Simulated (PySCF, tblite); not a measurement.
# C5H5BrF2Ge: geometry, infrared bands and NMR shifts

Aim: predict the infrared bands and NMR shifts of C5H5BrF2Ge (`FC(F)(Br)[C]1=CC=[CH][GeH2]1`).

Computed with tblite 0.8.0 and PySCF 2.14.0, with density-fitted response routines of our own, on a single molecule in the gas phase. Atoms are numbered from 0 throughout.

## Step 1: The starting structure

14 atoms, charge 0, multiplicity 1; geometry from: force field or distance geometry start.

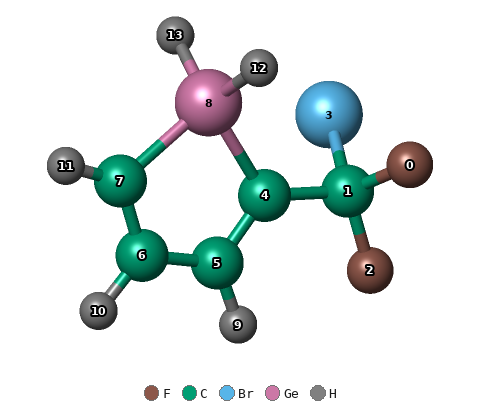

The starting geometry (fluorine brown, carbon teal, bromine blue, germanium pink, hydrogen grey), atoms numbered.

## Step 2: Relaxing the molecule with GFN2-xTB

Job settings and geometry (Å):

```
{"job": {"kind": "relax", "xc": "GFN2-xTB", "basis": "xTB"}, "charge": 0, "multiplicity": 1}
F     -2.259900     1.340100    -1.073200
C     -2.067900     0.180100    -0.375700
F     -2.599900    -0.853200    -1.124600
Br    -2.854600     0.204100     1.380700
C     -0.585900    -0.024800    -0.165700
C      0.137200    -1.034200    -0.589900
C      1.517900    -1.048000    -0.318300
C      2.060400    -0.050400     0.355400
Ge     0.628700     1.180700     0.749400
H     -0.375600    -1.861200    -1.149200
H      2.185400    -1.893600    -0.647200
H      3.078400     0.069800     0.635400
H      0.786600     2.534100     0.051000
H      0.348500     1.256000     2.249700
```

Command:

```
$ OMP_NUM_THREADS=1 python probes_run.py task.json out
```

The driver reads the jobs from task.json and runs them one after another.

What it wrote:

```text
step      E/eV     max force
  0    -779.53383    3.333
  1    -779.77787    1.503
  2    -779.84119    0.560
  3    -779.87947    0.486
  4    -779.89543    0.330
  5    -779.90684    0.251
  6    -779.91515    0.241
  7    -779.92315    0.277
  8    -779.92931    0.200
  9    -779.93361    0.168
 10    -779.93595    0.145
 11    -779.93723    0.089
 12    -779.93828    0.079
 13    -779.93939    0.100
 14    -779.94031    0.102
 15    -779.94089    0.073
 16    -779.94128    0.067
 17    -779.94168    0.060
 18    -779.94214    0.069
 19    -779.94256    0.056
 20    -779.94290    0.048
 21    -779.94323    0.051
 22    -779.94362    0.071
 23    -779.94406    0.075
 24    -779.94452    0.066
 25    -779.94495    0.056
 26    -779.94537    0.057
 27    -779.94574    0.059
 28    -779.94604    0.052
 29    -779.94631    0.045
 30    -779.94657    0.051
 31    -779.94683    0.048
 32    -779.94704    0.050
 33    -779.94725    0.045
 34    -779.94749    0.055
 35    -779.94779    0.065
 36    -779.94812    0.046
 37    -779.94841    0.053
 38    -779.94871    0.067
 39    -779.94911    0.075
 40    -779.94968    0.072
 41    -779.95034    0.073
 42    -779.95095    0.073
 43    -779.95155    0.079
 44    -779.95224    0.095
 45    -779.95311    0.091
 46    -779.95409    0.079
 47    -779.95494    0.102
 48    -779.95539    0.087
 49    -779.95620    0.086
 50    -779.95687    0.079
 51    -779.95791    0.065
 52    -779.95861    0.077
 53    -779.95934    0.067
 54    -779.95948    0.066
 55    -779.95993    0.045
 56    -779.96010    0.036
 57    -779.96035    0.027
 58    -779.96041    0.027
 59    -779.96054    0.039
 60    -779.96068    0.044
 61    -779.96088    0.032
 62    -779.96102    0.025
 63    -779.96111    0.025
 64    -779.96118    0.024
 65    -779.96129    0.024
 66    -779.96142    0.024
 67    -779.96151    0.016
 68    -779.96154    0.016
 69    -779.96156    0.012
 70    -779.96158    0.007
```

The steps of the relaxation: (not every step is listed)

```tsv
step	energy from step 0 (eV)	largest force (eV/Å)
0	0.0000	3.3334
1	-0.2440	1.5034
2	-0.3074	0.5597
3	-0.3456	0.4863
4	-0.3616	0.3304
5	-0.3730	0.2514
6	-0.3813	0.2408
7	-0.3893	0.2766
8	-0.3955	0.1997
13	-0.4056	0.0996
18	-0.4083	0.0687
23	-0.4102	0.0752
28	-0.4122	0.0519
33	-0.4134	0.0454
38	-0.4149	0.0666
43	-0.4177	0.0786
48	-0.4216	0.0868
53	-0.4255	0.0673
58	-0.4266	0.0269
63	-0.4273	0.0247
65	-0.4275	0.0239
66	-0.4276	0.0239
67	-0.4277	0.0160
68	-0.4277	0.0156
69	-0.4277	0.0121
70	-0.4278	0.0073
```

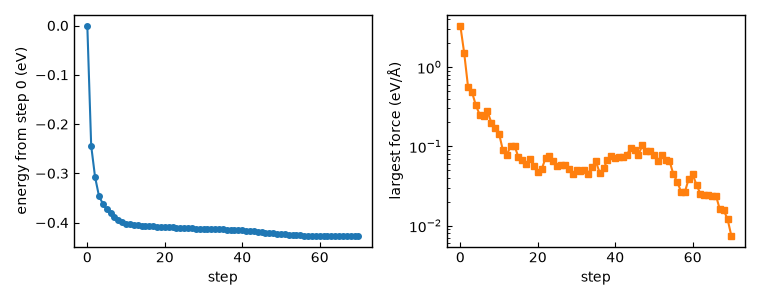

Energy and force, step by step.

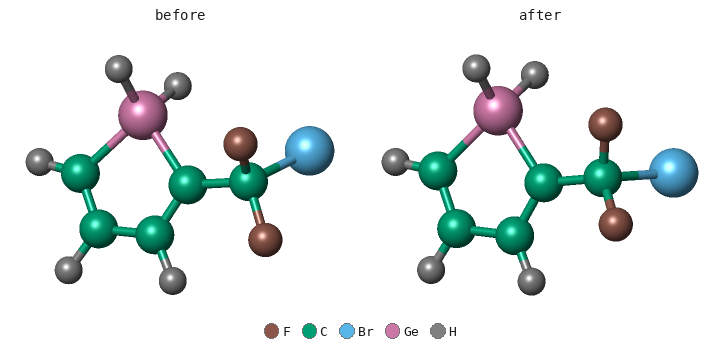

Before and after, at one scale.

Close pairs (by a distance rule), those that changed most:

```tsv
bond	before (Å)	after (Å)	change (Å)
C1–Br3	1.925	2.001	+0.077
C1–C4	1.511	1.459	-0.052
C5–C6	1.407	1.457	+0.050
C6–H10	1.126	1.080	-0.046
C1–F2	1.383	1.340	-0.043
C5–H9	1.122	1.081	-0.042
Ge8–H12	1.531	1.495	-0.036
Ge8–H13	1.528	1.495	-0.033
```

The final coordinates are the input of the step that follows.

## Step 3: Harmonic vibrations with GFN2-xTB

Job settings and geometry (Å):

```
{"job": {"kind": "ir", "xc": "GFN2-xTB", "basis": "xTB"}, "charge": 0, "multiplicity": 1}
F     -2.252507     1.512229    -0.538645
C     -1.982316     0.202101    -0.364802
F     -2.561338    -0.450645    -1.381357
Br    -2.963019    -0.332277     1.295877
C     -0.550255    -0.025036    -0.201253
C      0.119921    -1.131050    -0.546965
C      1.548537    -1.126261    -0.260441
C      2.066119    -0.044832     0.335688
Ge     0.648458     1.266972     0.647119
H     -0.334366    -1.992055    -1.016357
H      2.133472    -1.991412    -0.537506
H      3.110754     0.030762     0.581762
H      0.737557     2.554159    -0.107758
H      0.278305     1.526873     2.072472
```

What it wrote:

```text
mode    cm-1     km/mol
  1      19.7      0.12
  2      69.3      0.76
  3     109.1      1.96
  4     177.0      0.53
  5     248.7      4.13
  6     264.6      8.68
  7     266.9      9.45
  8     328.8      4.98
  9     349.8      7.78
 10     353.5      2.44
 11     460.6     20.77
 12     475.9     10.83
 13     552.1     69.37
 14     562.4     20.08
 15     588.4     13.62
 16     603.7      8.40
 17     695.7    156.23
 18     740.4     48.56
 19     757.8     22.92
 20     803.0    132.28
 21     879.3      1.27
 22     910.2      0.53
 23     959.7    102.21
 24    1012.3     67.99
 25    1046.6    114.25
 26    1102.1     42.40
 27    1221.1    134.38
 28    1233.4     50.00
 29    1290.0      2.31
 30    1547.9      9.74
 31    1632.5     22.55
 32    2012.8    141.51
 33    2067.9    345.57
 34    3067.1     14.92
 35    3075.1     31.17
 36    3105.7     21.81
```

Which atoms move in the most intense modes:

```tsv
cm⁻¹	km/mol	atoms
552	69.4	H13 31 %, H12 22 %, C5 11 %
696	156.2	C1 44 %, C4 22 %, C7 11 %
803	132.3	H13 48 %, H12 48 %
960	102.2	C4 33 %, C1 23 %, F2 19 %, F0 10 %
1047	114.2	C1 51 %
1221	134.4	C1 35 %, C4 34 %, H9 17 %
2013	141.5	H13 53 %, H12 46 %
2068	345.6	H12 52 %, H13 46 %
```

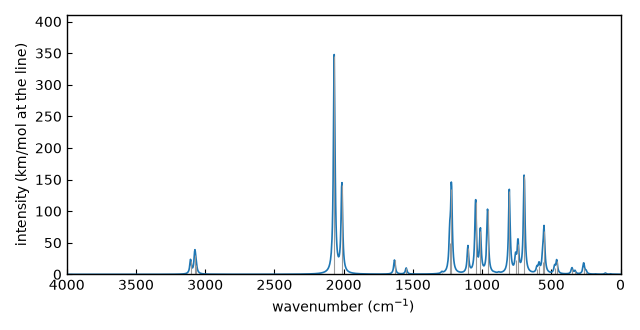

The infrared spectrum from these modes, unscaled. Lines are broadened to a width of 14 cm⁻¹ (Lorentzian).

## Step 4: Shielding tensors: PBE0/pcSseg-1

The job, as its differences from that of step 3:

```diff
@@ -1,2 +1,2 @@
-{"job": {"kind": "ir", "xc": "GFN2-xTB", "basis": "xTB"}, "charge": 0, "multiplicity": 1}
+{"job": {"kind": "nmr", "xc": "PBE0", "basis": "pcSseg-1"}, "charge": 0, "multiplicity": 1}
 F     -2.252507     1.512229    -0.538645
```

Method: GIAO PBE0/pcSseg-1 NMR shielding, non-relativistic, gas phase.

What it wrote:

```text
coarse grid: 63608 points
cycle   1  E = -5042.6575024069  dE = -4.113e-01  |g| = 1.328e+00  |ddm| = 3.907e+00
cycle   2  E = -5042.4707461744  dE =  1.868e-01  |g| = 1.555e+00  |ddm| = 1.569e+00
cycle   3  E = -5042.8033272178  dE = -3.326e-01  |g| = 3.361e-01  |ddm| = 1.213e+00
cycle   4  E = -5042.8222953305  dE = -1.897e-02  |g| = 1.552e-01  |ddm| = 4.004e-01
cycle   5  E = -5042.8276102107  dE = -5.315e-03  |g| = 2.995e-02  |ddm| = 1.477e-01
cycle   6  E = -5042.8277728912  dE = -1.627e-04  |g| = 8.944e-03  |ddm| = 2.776e-02
cycle   7  E = -5042.8277864682  dE = -1.358e-05  |g| = 1.687e-03  |ddm| = 8.177e-03
cycle   8  E = -5042.8277869071  dE = -4.389e-07  |g| = 7.511e-04  |ddm| = 1.935e-03
final grid: 132224 points
cycle   9  E = -5042.8277359740  dE =  2.412e-07  |g| = 1.271e-03  |ddm| = 2.312e-03
cycle  10  E = -5042.8277350391  dE =  9.348e-07  |g| = 2.287e-03  |ddm| = 2.966e-03
cycle  11  E = -5042.8277363760  dE = -1.337e-06  |g| = 1.497e-04  |ddm| = 1.940e-03
cycle  12  E = -5042.8277363816  dE = -5.524e-09  |g| = 1.674e-05  |ddm| = 1.553e-04
cycle  13  E = -5042.8277363816  dE = -3.911e-11  |g| = 4.136e-06  |ddm| = 1.763e-05
converged SCF energy = -5042.8277363816

GIAO shielding tensors (ppm)
atom      isotropic    diamagn.    paramagn.     s11        s22        s33       span
  0 F      204.819     472.403    -267.583    132.183    214.203    268.073    135.890
  1 C       42.553     234.551    -191.999     30.914     46.760     49.983     19.069
  2 F      226.512     471.472    -244.960    158.393    227.071    294.073    135.680
  3 Br    1517.461    3122.902   -1605.441    703.829    954.530   2894.025   2190.196
  4 C       36.027     266.149    -230.122    -47.351     26.064    129.368    176.720
  5 C       38.910     249.417    -210.507    -61.783     32.541    145.974    207.757
  6 C       33.414     253.309    -219.895    -79.909     40.916    139.235    219.144
  7 C       43.999     259.626    -215.627    -66.306     33.209    165.094    231.400
  8 Ge    1478.454    2753.915   -1275.461   1368.415   1463.447   1603.501    235.086
  9 H       24.481      31.310      -6.828     21.444     22.695     29.304      7.860
 10 H       24.459      29.636      -5.177     22.626     23.189     27.562      4.937
 11 H       24.911      30.151      -5.239     23.667     24.417     26.650      2.983
 12 H       26.925      28.157      -1.232     19.712     22.326     38.736     19.024
 13 H       26.774      27.851      -1.077     19.665     22.955     37.702     18.037
```

It took 71 s on 1 thread of Arm Neoverse V1, shared host; peak memory 1.1 GiB.

Shifts follow as δ = σ(reference) − σ, with reference shieldings (ppm) from runs at the same level and on the same kind of geometry: 1H TMS 31.72, 13C TMS 186.9, 19F CFCl3 170.9, 73Ge GeMe4 1331, 79Br HBr 2622. The references are single molecules in the gas phase, so shifts against H2O, NH3, PH3, H3PO4 or CFCl3 are not on the usual liquid scales and can be off by tens of ppm. Atoms listed in one row are averaged.

```tsv
atoms	environment	σ (ppm)	δ (ppm)
C6	alkene CH	33.4	153.5
C4	fully substituted alkene carbon	36.0	150.9
C5	alkene CH	38.9	148.0
C1	allylic fully substituted sp3 carbon bonded to Br and 2 F	42.6	144.4
C7	alkene CH	44.0	142.9
H10	hydrogen on an alkene CH	24.46	7.26
H9	hydrogen on an alkene CH	24.48	7.24
H11	hydrogen on an alkene CH	24.91	6.81
H12, H13	hydrogen on a germanium bonded to 2 C, in a 5-membered ring	26.85	4.87
F0, F2	fluorine of a CF2 group	215.7	-44.7
Br3	bromine bonded to C	1517	1105
Ge8	germanium bonded to 2 C, 2 H, in a 5-membered ring	1478	-147
```

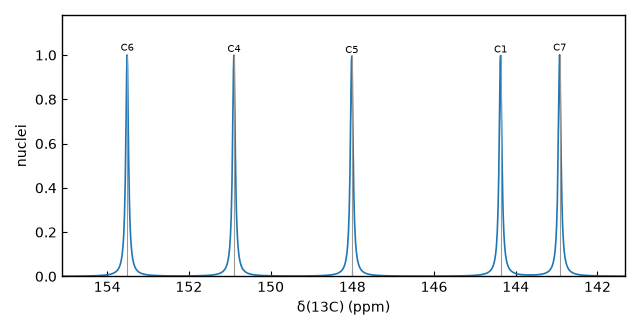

13C lines at the computed shifts, without couplings. Lines are broadened to a width of 0.08 ppm (Lorentzian).

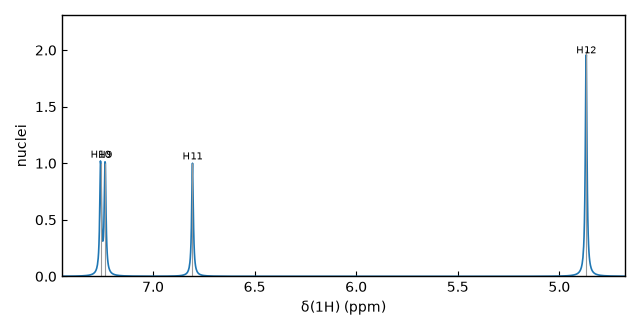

1H lines at the computed shifts, without couplings. Lines are broadened to a width of 0.01 ppm (Lorentzian).

The run also stored atomic charges by several schemes (e):

```tsv
atoms	Mulliken	IAO	Hirshfeld	ESP fit
F0, F2	-0.25	-0.27	-0.08	-0.03
C1	0.58	0.53	0.19	-0.12
Br3	-0.14	-0.08	-0.09	-0.05
C4	-0.54	-0.29	-0.13	-0.01
C5	0.03	-0.11	-0.03	-0.06
C6	-0.05	-0.14	-0.04	-0.16
C7	-0.40	-0.38	-0.13	-0.36
Ge8	0.67	0.64	0.34	0.43
```

Mulliken charges:

F0 -0.26; C1 0.58; F2 -0.24; Br3 -0.14; C4 -0.54; C5 0.03; C6 -0.05; C7 -0.40; Ge8 0.67; H9 0.10; H10 0.10; H11 0.11; H12 0.01; H13 0.02

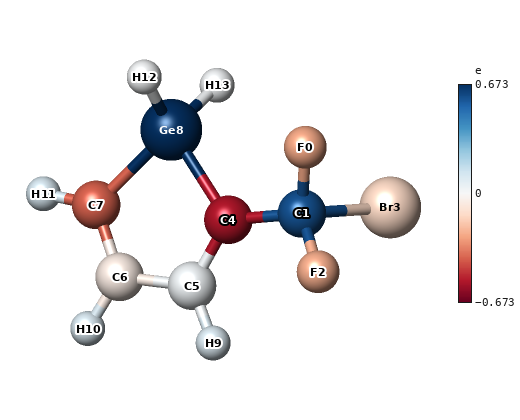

Mulliken charges, as colours on the atoms.

Mayer bond orders: F0–C1 0.96, C1–F2 1.01, C1–Br3 1.02, C1–C4 0.98, C4–C5 1.71, C5–C6 1.10, C6–C7 1.77, C7–Ge8 0.88, Ge8–C4 0.77.

Ring of atoms C4, C5, C6, C7, Ge8: NICS(0) 0.0, NICS(1) -2.2, NICS(1)zz 1.6 ppm (means of both faces).

## Step 5: Outcome

| quantity | value |
| --- | --- |
| strongest single infrared mode (GFN2-xTB) | 2068 cm⁻¹, 346 km/mol |
| zero-point energy (GFN2-xTB) | 49.5 kcal/mol |
| 13C shifts against TMS (PBE0/pcSseg-1) | 153.5, 150.9, 148.0, 144.4, 142.9 ppm |
| 1H shifts against TMS (PBE0/pcSseg-1, means over atoms taken as alike) | 7.26, 7.24, 6.81, 4.87 ppm |
| 19F shifts against CFCl3 (PBE0/pcSseg-1, means over atoms taken as alike) | -44.7 ppm |
| 79Br shifts against HBr (PBE0/pcSseg-1) | 1105 ppm |
| 73Ge shifts against GeMe4 (PBE0/pcSseg-1) | -147 ppm |

**Reading.** The optimisation took 70 steps and gained 0.428 eV; among the close pairs (by a distance rule), C1–Br3 changed most, from 1.925 to 2.001 Å. All 36 modes are real, so the xTB geometry is a minimum. The strongest single mode, at 2068 cm⁻¹, moves mainly H12 and H13. GFN2-xTB is a fitted tight-binding method: band positions and strengths are rough. Its intensities can rank the bands wrongly. C1 stands next to heavy halogen, whose spin-orbit shielding this run leaves out, so the computed shift lies too far downfield, most of all for carbon beside Br or I. At PBE0/pcSseg-1: The widest tensor belongs to Br3: span 2190 ppm, with a paramagnetic part of -1605 ppm. Spin-orbit coupling is left out, which matters for shieldings and couplings at and beside the heavy atoms.
